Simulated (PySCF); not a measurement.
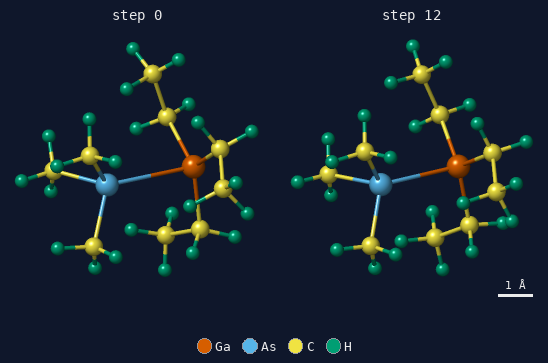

The structure of C9H24AsGa before (left) and after (right) a relaxation, at one scale.

Style: ball-and-stick. Shown at a tilt.

The start comes from GFN2-xTB. Its atoms were then displaced at random by about 0.03 Å.

All numbers below come from PBE0-D3(BJ)/def2-SVP geometry optimisation, gas phase in PySCF. 

### Describe what moved and what it gained.

Over 12 geometry steps the energy falls by 161.6 kJ/mol. An H atom moves most after the best rigid fit: 0.47 Å. Largest moves by element: H 0.47 Å, Ga 0.28 Å, C 0.23 Å, As 0.02 Å. Some distances before and after: As–Ga 2.868 → 2.618 Å, C–H 1.213 → 1.105 Å, C–H 1.000 → 1.099 Å, C–Ga 2.102 → 2.006 Å. Among the angles between lasting bonds that change: H–C–H 99.7° → 109.7°, Ga–C–H 116.3° → 106.9°, C–C–H 102.9° → 112.0°.

Cost: the PBE0-D3(BJ)/def2-SVP geometry optimisation behind this (35 atoms in its input) took 30 min of wall time on 2 threads of Intel Xeon at 2.5 GHz, with a peak memory of 3 GiB. The host was shared, so the time is rough.
